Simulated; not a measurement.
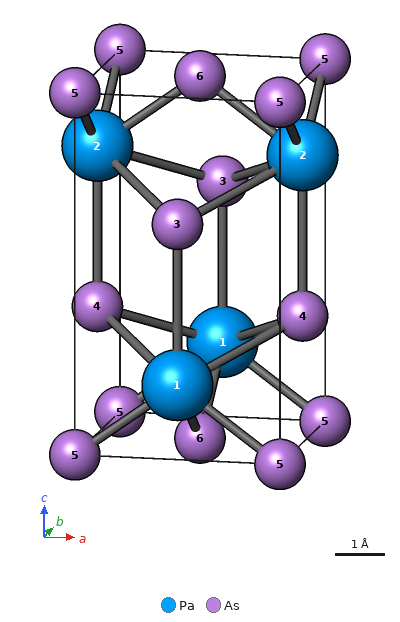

Fig. 1: The starting structure (ball-and-stick view of the cell of the calculation, seen slightly off an axis; atoms are numbered from 1 in the order of the input).

## PaAs₂: geometry relaxation (part 1 of 2)

PaAs₂ (P4/nmm, 6 atoms in the cell), computed with DFT PBEsol, scalar-relativistic, plane waves, PAW, spin-polarised.

Figures and captions count atoms from 1; the log counts them from 0 in places.

## The input
```yaml
crystal:
  lattice:
    - [4.298339028, 0.0, 0.0]
    - [0.0, 4.298339028, 0.0]
    - [0.0, 0.0, 7.578044914]
  atoms:
    - { symbol: Pa, position: [0.5, 0.0, 0.2058], spin: 0.05 }
    - { symbol: Pa, position: [0.0, 0.5, 0.7942], spin: 0.05 }
    - { symbol: As, position: [0.5, 0.0, 0.6497] }
    - { symbol: As, position: [0.0, 0.5, 0.3503] }
    - { symbol: As, position: [0.0, 0.0, 0.0] }
    - { symbol: As, position: [0.5, 0.5, 0.0] }
basis:
  ecutwfc: 420
  ecutrho_ratio: 4
kpoints:
  mp_grid: { grid: [4, 4, 4] }
hamiltonian:
  xc: pbesol
scf:
  occupations: { method: gaussian, width: 0.05 }
  lower_state_search: "off"
output:
  forces: true
  stress: true
  eigenvalues: true
  populations: true
magnetization:
  spin_polarized: true
relax:
  f_tol: 0.04
  max_steps: 40
  cell: { stress_tol: 0.4, fix: [volume] }
checkpoint:
  read: start.run
  write: ck
  compress: false
  write_wavefunctions: false
  write_every: 100000
```

Run on 4 threads of Arm Neoverse N1, 24 GiB of memory available, shared host.

Run as:
```bash
dft run input.yaml --threads 4 --pin off --max-ram 8192MiB --backend cpu --events-out ev --progress --plain --runs-dir out
```

## Output
```
Warning: checkpoint.read: spin seed differs: saved 8c9145bbfae0…, current b88ea0f05a6e…; the loaded state replaces the seed-built initial guess (but the starting_ns of a DFT+U solve that opens without the state's occupation matrices), so the run may converge into the producing seed's basin, or, where the symmetry group that follows from this deck's starting moments and starting_ns does not hold the saved magnetisation, lose that magnetisation at its first build. Where atoms have moved since the state was saved, this difference can also decide whether moments are moved with them. A self-consistent run of this deck without the state starts from its starting moments and, under a DFT+U term, its starting_ns
Pa: projections on atomic orbitals take those of the free atom [Xe 4f14 5d10] 5f2 6s2 6p6 6d1 7s2, of charge +0.00 (hamiltonian.pseudopotentials.projection_atoms); the dataset's partial waves leave at most 6.5e-5 of an orbital's norm unspanned inside its sphere
band count auto-derived: 61 (N_el = 86.0; filled up to band 43; 52 by the electrons, moments and atoms)
Engine: dft, aarch64-unknown-linux-gnu
Pseudopotentials: kind: paw
Pseudopotential: Pa, paw, valence charge 13, recommended cutoff 420 eV (normal), Pa.paw
Pseudopotential: As, paw, valence charge 15, recommended cutoff 420 eV (normal), As.paw
Functional definition: PBEsol
  exchange = pbesol_x
  correlation = pbesol_c
Crystal: 6 atoms, lattice volume = 140.010 Å³
Basis set: ecut = 420 eV, 2729 PW (Γ), exchange–correlation on 60×60×108 points (8 copies of the dense FFT grid, shifted against one another)
Bands: 61, of which v1, the nominal top of the filled ones, is band 43 counted from 1 (42 counted from 0)
Symmetry: 16 space group operations
Space group: P4/nmm (ITA 129), of the structure as read, at distance tolerance 5.2e-5 Å
Magnetic group: BNS 129.411 (UNI 1071), of the structure as read, at distance tolerance 5.2e-5 Å
k-points: 18 of 64
Non-local potential: Pa, projectors of the file, l = 0: 3, l = 1: 2, l = 2: 2, l = 3: 3
Non-local potential: As, projectors of the file, l = 0: 2, l = 1: 2, l = 2: 3, l = 3: 1
PAW form: soft (Blöchl's): semilocal exchange-correlation on the pseudo side does not see the compensation charge
PAW frozen core: Pa, regenerated for the run's functional, and the local potential with it (the file was generated under x = pbe(κ = 0.804, μ = 0.2195149727645171), c = pbe(β = 0.06672455060314922))
PAW frozen core: As, regenerated for the run's functional, and the local potential with it (the file was generated under x = pbe(κ = 0.804, μ = 0.2195149727645171), c = pbe(β = 0.06672455060314922))
PAW one-centre angular grid: Pa, 590 points (default); XC on 64 Gauss nodes
PAW one-centre angular grid: As, 590 points (default); XC on 64 Gauss nodes
Initial density: read from a saved state, or passed on in memory by an earlier SCF of this step, an earlier step, the calling program or the single point that the run made first
Stability of the state it starts from, as read at its close in the collinear treatment: not read negative (Ritz values of 1 − χ₀K, real part plus size of imaginary part, from 0.67 to 0.88, by its mixing steps under the symmetry group of the SCF that read it); its run was given moments
Starting moments: Σ|m| = 0.1 μB on 2 of 6 sites; this step starts from the density that it was given
Initial wavefunctions: pseudopotential atomic-orbital guess
Functional: x = pbesol(κ = 0.804, μ = 0.12345679012345678), c = pbesol(β = 0.046)
iter 1 solved again at ethr=9.83e-8 eV; its pass at ethr=3.10e-3 eV (dr2=8.46e-5 eV) is discarded
SCF iter   1: F=—  HF=-46187.742892 eV  |F-HF|=—  |Δ(HF+E_count)|=         —  Δρ=2.81e-7 (↑2.81e-7 ↓2.81e-7)  dr2=9.19e-10  dr2_m=1.06e-13  M=0.000 μB ∫|m|=0.000 μB  β_m=0.30  ethr=9.83e-8  ⟨swp⟩=3.6  Hψ=14118  notcnv=0
eigensolver tolerance schedule: the retry pair's looser diagonalisation over-reported the residual by 92034.89 of it (diagonalisation noise at an unbounded share of the residual, at the tolerance the schedule requests for it); recorded, not acted on — ethr = c·dr2/N_el stays at c = 1.0e-1
preconditioner: auto → Kerker (q_TF=auto, 2.515 Å⁻¹)  [metal: Δε(μ)=0.009 eV  Ē_g=10.066 eV  σ=0.050 eV  W_gap=0.10  n_scr=38 (ndim 8)  ℏωp=20.3 eV  f_vac=0.000  D(μ)=3.90/eV (n_scr^D=36)]
spin=Collinear: Kerker preconditioning applied to the charge; magnetization (m = ρ↑ − ρ↓) channel mixes plain (no charge-response kernel on spin).
SCF iter   2: F=-46187.742892 eV  HF=-46187.742892 eV  |F-HF|=3.86e-10  |Δ(HF+E_count)|=   4.21e-8  Δρ=2.78e-7 (↑2.78e-7 ↓2.71e-7)  dr2=6.28e-10  dr2_m=5.98e-14  M=0.000 μB ∫|m|=0.000 μB  ethr=1.07e-12  ⟨swp⟩=6.6  Hψ=8184  notcnv=0
WARN: the starting moments were not kept: the SCF closed with an absolute magnetisation of 4.0e-7 μB, where they sum to 0.1 μB in size (2 sites). That is at most 0.1 of that sum. Measured as dr2_m measures the in/out step, that magnetisation stands 1.0e-14 eV from none, at or under the dr2_threshold of 1.0e-7 eV: it is no larger than a step whose dr2_m would equal this threshold. The system may hold no moment; this SCF shows only that its start led to no more than that. This SCF took its magnetisation from a saved state (the deck's checkpoint.read, a session's seed or a resume), or from the single point or search that the run made first, and not from the starting moments. Where the run's atoms have moved since that state, how it is taken is a key of its own (checkpoint.density_extrapolation: follow_atoms, where typed, takes the whole of its magnetisation to them with its atoms, but for some exceptions; the density_extrapolation keyword of a session's seed is the same key). To be rid of a resumed run's state, run its deck in a fresh run directory. To be rid of the state of a single point that the run made first, give starting moments in the input or, where a deck that gives them still makes one, type scf.lower_state_search: off. To try another start, run it without that state.
SCF 1 converged in 2 iterations: F = -46187.742892 eV  dr2 = 6.28e-10
  greatest PAW one-centre occupation: 0.999 electrons in one spin orbital (limit 2), on the As atom at site 5 (counted from 0), in its partial waves of l = 2
relax step   1: F+E_penalty+E_count = -46187.74289176 eV  Δ(F+E_penalty+E_count) = +0.000e0 eV  max|allowed force component| = 4.811e0 eV/Å  Δτ_max = 0.0000 Å  P = +3.057 GPa  Ω = 140.010 Å³  fix = [volume]  reactions: volume +3.057 GPa  (2 SCF iters, dr2 threshold 1.00e-7 eV, accepted)
Basis set: ecut = 420 eV, 2713 PW (Γ), exchange–correlation on 60×60×108 points (8 copies of the dense FFT grid, shifted against one another)
Initial density: handed on by an earlier stage of this run
Initial wavefunctions: those handed on with the density
iter 1 solved again at ethr=2.28e-3 eV; its pass at ethr=3.10e-3 eV (dr2=1.96e0 eV) is discarded
SCF iter   1: F=—  HF=-46189.549856 eV  |F-HF|=—  |Δ(HF+E_count)|=         —  Δρ=9.06e-3 (↑8.99e-3 ↓9.06e-3)  dr2=1.95e0  dr2_m=2.96e-5  M=-0.001 μB ∫|m|=0.005 μB  β_m=0.30  ethr=2.28e-3  ⟨swp⟩=1.0  Hψ=9566  notcnv=0
preconditioner: auto → Resta (q_TF=auto, 2.515 Å⁻¹)  ε∞=5.2  [insulator: Δε(μ)=0.070 eV  Ē_g=9.941 eV  σ=0.050 eV  W_gap=0.67  n_scr=38 (ndim 8)  ℏωp=20.3 eV  f_vac=0.000  D(μ)=3.36/eV (n_scr^D=20)  ε∞_Penn≈5.2]
spin=Collinear: Resta preconditioning applied to the charge; magnetization (m = ρ↑ − ρ↓) channel mixes plain (no charge-response kernel on spin).
SCF iter   2: F=—  HF=-46189.322500 eV  |F-HF|=—  |Δ(HF+E_count)|=   2.27e-1  Δρ=5.07e-3 (↑5.04e-3 ↓5.07e-3)  dr2=3.75e-1  dr2_m=1.68e-5  M=-0.001 μB ∫|m|=0.004 μB  β_m=0.42  ethr=2.27e-3  ⟨swp⟩=2.1  Hψ=2663  notcnv=0
preconditioner: auto → Kerker (q_TF=auto, 2.515 Å⁻¹)  [metal: Δε(μ)=0.010 eV  Ē_g=9.954 eV  σ=0.050 eV  W_gap=0.12  n_scr=38 (ndim 8)  ℏωp=20.3 eV  f_vac=0.000  D(μ)=4.35/eV (n_scr^D=36)]
spin=Collinear: Kerker preconditioning applied to the charge; magnetization (m = ρ↑ − ρ↓) channel mixes plain (no charge-response kernel on spin).
SCF iter   3: F=—  HF=-46189.273289 eV  |F-HF|=—  |Δ(HF+E_count)|=   4.92e-2  Δρ=1.78e-3 (↑1.78e-3 ↓1.78e-3)  dr2=7.08e-3  dr2_m=4.04e-6  M=-0.000 μB ∫|m|=0.002 μB  β_m=0.54  ethr=4.36e-4  ⟨swp⟩=2.3  Hψ=3013  notcnv=0  defer=304
SCF iter   4: F=—  HF=-46189.273607 eV  |F-HF|=—  |Δ(HF+E_count)|=   3.18e-4  Δρ=6.44e-4 (↑6.42e-4 ↓6.44e-4)  dr2=1.56e-3  dr2_m=6.01e-7  M=-0.000 μB ∫|m|=0.001 μB  β_m=0.62  ethr=8.23e-6  ⟨swp⟩=2.2  Hψ=2993  notcnv=0  defer=304
SCF iter   5: F=—  HF=-46189.273747 eV  |F-HF|=—  |Δ(HF+E_count)|=   1.40e-4  Δρ=1.28e-4 (↑1.27e-4 ↓1.28e-4)  dr2=1.47e-4  dr2_m=8.25e-9  M=-0.000 μB ∫|m|=0.000 μB  β_m=0.74  ethr=1.82e-6  ⟨swp⟩=2.0  Hψ=2677  notcnv=0  defer=304
SCF iter   6: F=—  HF=-46189.273744 eV  |F-HF|=—  |Δ(HF+E_count)|=   3.44e-6  Δρ=7.43e-5 (↑7.43e-5 ↓7.43e-5)  dr2=6.71e-5  dr2_m=3.73e-10  M=-0.000 μB ∫|m|=0.000 μB  β_m=0.74  ethr=1.71e-7  ⟨swp⟩=2.2  Hψ=2418  notcnv=0  defer=304
SCF iter   7: F=—  HF=-46189.273737 eV  |F-HF|=—  |Δ(HF+E_count)|=   6.85e-6  Δρ=3.00e-5 (↑2.98e-5 ↓3.00e-5)  dr2=1.12e-5  dr2_m=2.51e-10  M=-0.000 μB ∫|m|=0.000 μB  β_m=0.79  ethr=7.80e-8  ⟨swp⟩=2.1  Hψ=2227  notcnv=0  defer=304
SCF iter   8: F=—  HF=-46189.273736 eV  |F-HF|=—  |Δ(HF+E_count)|=   1.00e-6  Δρ=8.90e-6 (↑8.84e-6 ↓8.90e-6)  dr2=6.05e-7  dr2_m=4.80e-11  M=0.000 μB ∫|m|=0.000 μB  β_m=0.81  ethr=1.31e-8  ⟨swp⟩=2.0  Hψ=3286  notcnv=0  defer=304
SCF iter   9: F=-46189.273736 eV  HF=-46189.273736 eV  |F-HF|=4.11e-8  |Δ(HF+E_count)|=   6.06e-8  Δρ=3.46e-6 (↑3.45e-6 ↓3.46e-6)  dr2=7.43e-8  dr2_m=4.75e-12  M=0.000 μB ∫|m|=0.000 μB  ethr=6.98e-10  ⟨swp⟩=7.7  Hψ=8585  notcnv=0
the starting moments were not kept: the SCF closed with an absolute magnetisation of 3.9e-6 μB, where they sum to 0.1 μB in size (2 sites). That is at most 0.1 of that sum. Measured as dr2_m measures the in/out step, that magnetisation stands 5.8e-13 eV from none, at or under the dr2_threshold of 6.0e-7 eV: it is no larger than a step whose dr2_m would equal this threshold.
SCF 2 converged in 9 iterations: F = -46189.273736 eV  dr2 = 7.43e-8
[... from here on the iterations of each SCF are left out, up to the last one ...]
relax step   2: F+E_penalty+E_count = -46189.27373581 eV  Δ(F+E_penalty+E_count) = -1.531e0 eV  max|allowed force component| = 3.068e0 eV/Å  Δτ_max = 0.1949 Å  P = -3.365 GPa  Ω = 140.010 Å³  energy of the carried Pulay correction = +1.041e-17 eV  fix = [volume]  reactions: volume -3.365 GPa  (9 SCF iters, dr2 threshold 6.00e-7 eV, accepted)
Basis set: ecut = 420 eV, 2737 PW (Γ), exchange–correlation on 60×60×108 points (8 copies of the dense FFT grid, shifted against one another)
preconditioner: auto → Resta (q_TF=auto, 2.515 Å⁻¹)  ε∞=5.2  [insulator: Δε(μ)=0.141 eV  Ē_g=9.954 eV  σ=0.050 eV  W_gap=0.61  n_scr=38 (ndim 8)  ℏωp=20.3 eV  f_vac=0.000  D(μ)=11.12/eV (n_scr^D=132)  ε∞_Penn≈5.2]
spin=Collinear: Resta preconditioning applied to the charge; magnetization (m = ρ↑ − ρ↓) channel mixes plain (no charge-response kernel on spin).
preconditioner: auto → Kerker (q_TF=auto, 2.515 Å⁻¹)  [metal: Δε(μ)=0.041 eV  Ē_g=9.998 eV  σ=0.050 eV  W_gap=0.42  n_scr=38 (ndim 8)  ℏωp=20.3 eV  f_vac=0.000  D(μ)=12.63/eV (n_scr^D=148)]
spin=Collinear: Kerker preconditioning applied to the charge; magnetization (m = ρ↑ − ρ↓) channel mixes plain (no charge-response kernel on spin).
the starting moments were not kept: the SCF closed with an absolute magnetisation of 5.9e-6 μB, where they sum to 0.1 μB in size (2 sites). That is at most 0.1 of that sum. Measured as dr2_m measures the in/out step, that magnetisation stands 4.1e-12 eV from none, at or under the dr2_threshold of 6.0e-7 eV: it is no larger than a step whose dr2_m would equal this threshold.
The SCF converged. Along the directions that its mixing steps explored, a Ritz value of the dielectric operator 1 − χ₀K read negative at each of the last 4 readings (its real part and the size of its imaginary part sum to between -0.28 and -0.28).
SCF 3 converged in 15 iterations: F = -46190.351357 eV  dr2 = 1.30e-11
relax step   3: F+E_penalty+E_count = -46190.35135748 eV  Δ(F+E_penalty+E_count) = -1.078e0 eV  max|allowed force component| = 1.655e0 eV/Å  Δτ_max = 0.1949 Å  P = -7.915 GPa  Ω = 140.010 Å³  energy of the carried Pulay correction = +3.123e-17 eV  fix = [volume]  reactions: volume -7.915 GPa  (15 SCF iters, dr2 threshold 6.00e-7 eV, accepted)
Basis set: ecut = 420 eV, 2731 PW (Γ), exchange–correlation on 60×60×108 points (8 copies of the dense FFT grid, shifted against one another)
preconditioner: auto → Kerker (q_TF=auto, 2.515 Å⁻¹)  [metal: Δε(μ)=0.006 eV  Ē_g=9.954 eV  σ=0.050 eV  W_gap=0.06  n_scr=38 (ndim 8)  ℏωp=20.3 eV  f_vac=0.000  D(μ)=11.12/eV (n_scr^D=140)]
spin=Collinear: Kerker preconditioning applied to the charge; magnetization (m = ρ↑ − ρ↓) channel mixes plain (no charge-response kernel on spin).
the search or the solves at the SCF's close seem to have found levels that the self-consistency loop had missed (the run counts 4). By its estimate they hold under 1e-12 electrons; where the run keeps them, the occupations were computed again with them
the starting moments were not kept: the SCF closed with an absolute magnetisation of 5.8e-7 μB, where they sum to 0.1 μB in size (2 sites). That is at most 0.1 of that sum. Measured as dr2_m measures the in/out step, that magnetisation stands 3.1e-14 eV from none, at or under the dr2_threshold of 3.8e-9 eV: it is no larger than a step whose dr2_m would equal this threshold.
SCF 4 converged in 12 iterations: F = -46190.982139 eV  dr2 = 2.42e-9
relax step   4: F+E_penalty+E_count = -46190.98213916 eV  Δ(F+E_penalty+E_count) = -6.308e-1 eV  max|allowed force component| = 2.717e-1 eV/Å  Δτ_max = 0.1928 Å  P = -9.976 GPa  Ω = 140.010 Å³  energy of the carried Pulay correction = +1.041e-17 eV  fix = [volume]  reactions: volume -9.976 GPa  (12 SCF iters, accepted)
preconditioner: auto → Resta (q_TF=auto, 2.515 Å⁻¹)  ε∞=5.2  [insulator: Δε(μ)=0.071 eV  Ē_g=9.953 eV  σ=0.050 eV  W_gap=0.67  n_scr=38 (ndim 8)  ℏωp=20.3 eV  f_vac=0.000  D(μ)=3.75/eV (n_scr^D=28)  ε∞_Penn≈5.2]
spin=Collinear: Resta preconditioning applied to the charge; magnetization (m = ρ↑ − ρ↓) channel mixes plain (no charge-response kernel on spin).
the starting moments were not kept: the SCF closed with an absolute magnetisation of 2.2e-6 μB, where they sum to 0.1 μB in size (2 sites). That is at most 0.1 of that sum. Measured as dr2_m measures the in/out step, that magnetisation stands 5.3e-13 eV from none, at or under the dr2_threshold of 3.8e-9 eV: it is no larger than a step whose dr2_m would equal this threshold.
SCF 5 converged in 9 iterations: F = -46191.011211 eV  dr2 = 1.32e-9
relax step   5: F+E_penalty+E_count = -46191.01121113 eV  Δ(F+E_penalty+E_count) = -2.907e-2 eV  max|allowed force component| = 4.610e-1 eV/Å  Δτ_max = 0.0506 Å  P = -9.768 GPa  Ω = 140.010 Å³  energy of the carried Pulay correction = -1.561e-17 eV  fix = [volume]  reactions: volume -9.768 GPa  (9 SCF iters, accepted)
preconditioner: auto → Kerker (q_TF=auto, 2.515 Å⁻¹)  [metal: Δε(μ)=0.011 eV  Ē_g=9.941 eV  σ=0.050 eV  W_gap=0.12  n_scr=38 (ndim 8)  ℏωp=20.3 eV  f_vac=0.000  D(μ)=7.66/eV (n_scr^D=68)]
spin=Collinear: Kerker preconditioning applied to the charge; magnetization (m = ρ↑ − ρ↓) channel mixes plain (no charge-response kernel on spin).
the starting moments were not kept: the SCF closed with an absolute magnetisation of 2.7e-5 μB, where they sum to 0.1 μB in size (2 sites). That is at most 0.1 of that sum. Measured as dr2_m measures the in/out step, that magnetisation stands 8.8e-11 eV from none, at or under the dr2_threshold of 3.8e-9 eV: it is no larger than a step whose dr2_m would equal this threshold.
SCF 6 converged in 11 iterations: F = -46191.059641 eV  dr2 = 5.27e-10
relax step   6: F+E_penalty+E_count = -46191.05964115 eV  Δ(F+E_penalty+E_count) = -4.843e-2 eV  max|allowed force component| = 5.540e-2 eV/Å  Δτ_max = 0.0618 Å  P = -9.897 GPa  Ω = 140.010 Å³  fix = [volume]  reactions: volume -9.897 GPa  (11 SCF iters, accepted)
Basis set: ecut = 420 eV, 2733 PW (Γ), exchange–correlation on 60×60×108 points (8 copies of the dense FFT grid, shifted against one another)
preconditioner: auto → Kerker (q_TF=auto, 2.515 Å⁻¹)  [metal: Δε(μ)=0.011 eV  Ē_g=9.953 eV  σ=0.050 eV  W_gap=0.13  n_scr=38 (ndim 8)  ℏωp=20.3 eV  f_vac=0.000  D(μ)=7.12/eV (n_scr^D=56)]
spin=Collinear: Kerker preconditioning applied to the charge; magnetization (m = ρ↑ − ρ↓) channel mixes plain (no charge-response kernel on spin).
the starting moments were not kept: the SCF closed with an absolute magnetisation of 1.5e-5 μB, where they sum to 0.1 μB in size (2 sites). That is at most 0.1 of that sum. Measured as dr2_m measures the in/out step, that magnetisation stands 2.9e-11 eV from none, at or under the dr2_threshold of 3.8e-9 eV: it is no larger than a step whose dr2_m would equal this threshold.
SCF 7 converged in 8 iterations: F = -46191.061055 eV  dr2 = 2.18e-9
relax step   7: F+E_penalty+E_count = -46191.06105533 eV  Δ(F+E_penalty+E_count) = -1.414e-3 eV  max|allowed force component| = 2.043e-2 eV/Å  Δτ_max = 0.0071 Å  P = -9.861 GPa  Ω = 140.010 Å³  fix = [volume]  reactions: volume -9.861 GPa  (8 SCF iters, accepted)
Basis set: ecut = 420 eV, 2733 PW (Γ), exchange–correlation on 60×60×120 points (8 copies of the dense FFT grid, shifted against one another)
Initial wavefunctions: pseudopotential atomic-orbital guess (no wavefunctions were taken with the density)
iter 1 solved again at ethr=6.86e-8 eV; its pass at ethr=3.10e-3 eV (dr2=5.90e-5 eV) is discarded
SCF iter   1: F=—  HF=-46191.063698 eV  |F-HF|=—  |Δ(HF+E_count)|=         —  Δρ=6.72e-5 (↑6.72e-5 ↓6.72e-5)  dr2=2.56e-6  dr2_m=4.64e-12  M=-0.000 μB ∫|m|=0.000 μB  β_m=0.30  ethr=6.86e-8  ⟨swp⟩=3.2  Hψ=13809  notcnv=0
preconditioner: auto → Kerker (q_TF=auto, 2.515 Å⁻¹)  [metal: Δε(μ)=0.012 eV  Ē_g=9.954 eV  σ=0.050 eV  W_gap=0.13  n_scr=38 (ndim 8)  ℏωp=20.3 eV  f_vac=0.000  D(μ)=7.04/eV (n_scr^D=56)]
spin=Collinear: Kerker preconditioning applied to the charge; magnetization (m = ρ↑ − ρ↓) channel mixes plain (no charge-response kernel on spin).
SCF iter   2: F=—  HF=-46191.063704 eV  |F-HF|=—  |Δ(HF+E_count)|=   5.73e-6  Δρ=4.84e-5 (↑4.84e-5 ↓4.84e-5)  dr2=1.33e-6  dr2_m=2.41e-12  M=-0.000 μB ∫|m|=0.000 μB  β_m=0.53  ethr=2.98e-9  ⟨swp⟩=2.1  Hψ=3138  notcnv=0
SCF iter   3: F=—  HF=-46191.063711 eV  |F-HF|=—  |Δ(HF+E_count)|=   7.63e-6  Δρ=1.22e-5 (↑1.22e-5 ↓1.22e-5)  dr2=1.36e-7  dr2_m=1.55e-12  M=-0.000 μB ∫|m|=0.000 μB  β_m=0.58  ethr=1.55e-9  ⟨swp⟩=2.7  Hψ=3796  notcnv=0
SCF iter   4: F=—  HF=-46191.063712 eV  |F-HF|=—  |Δ(HF+E_count)|=   6.64e-7  Δρ=1.73e-6 (↑1.73e-6 ↓1.72e-6)  dr2=7.13e-9  dr2_m=1.05e-12  M=-0.000 μB ∫|m|=0.000 μB  β_m=0.59  ethr=1.58e-10  ⟨swp⟩=2.0  Hψ=2666  notcnv=0
SCF iter   5: F=-46191.063712 eV  HF=-46191.063712 eV  |F-HF|=5.31e-10  |Δ(HF+E_count)|=   2.91e-9  Δρ=5.63e-7 (↑5.63e-7 ↓5.61e-7)  dr2=1.06e-9  dr2_m=7.58e-13  M=-0.000 μB ∫|m|=0.000 μB  ethr=4.47e-12  ⟨swp⟩=3.6  Hψ=5665  notcnv=0
the starting moments were not kept: the SCF closed with an absolute magnetisation of 7.9e-6 μB, where they sum to 0.1 μB in size (2 sites). That is at most 0.1 of that sum. Measured as dr2_m measures the in/out step, that magnetisation stands 7.6e-12 eV from none, at or under the dr2_threshold of 3.8e-9 eV: it is no larger than a step whose dr2_m would equal this threshold.
SCF 8 converged in 5 iterations: F = -46191.063712 eV  dr2 = 1.06e-9
relax step   8: F+E_penalty+E_count = -46191.06371207 eV  Δ(F+E_penalty+E_count) = -2.657e-3 eV  max|allowed force component| = 2.116e-2 eV/Å  Δτ_max = 0.0000 Å  P = -9.829 GPa  Ω = 140.010 Å³  fix = [volume]  reactions: volume -9.829 GPa  stress off target by 1.00e-1 GPa on what of the cell is left free  SCF on the basis re-selected at this cell (its energy is not comparable with the rows above)  (5 SCF iters)
```

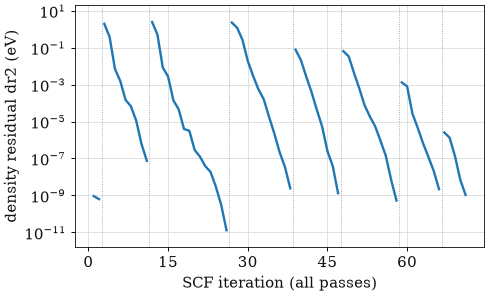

Fig. 2: Convergence of the self-consistent field: density residual dr2 against the SCF iteration. The dotted lines part the SCF passes of the relaxation: geometry steps, rejected trials and re-solves on a re-selected basis. The 8 passes take 2 to 15 iterations each, 71 in all.
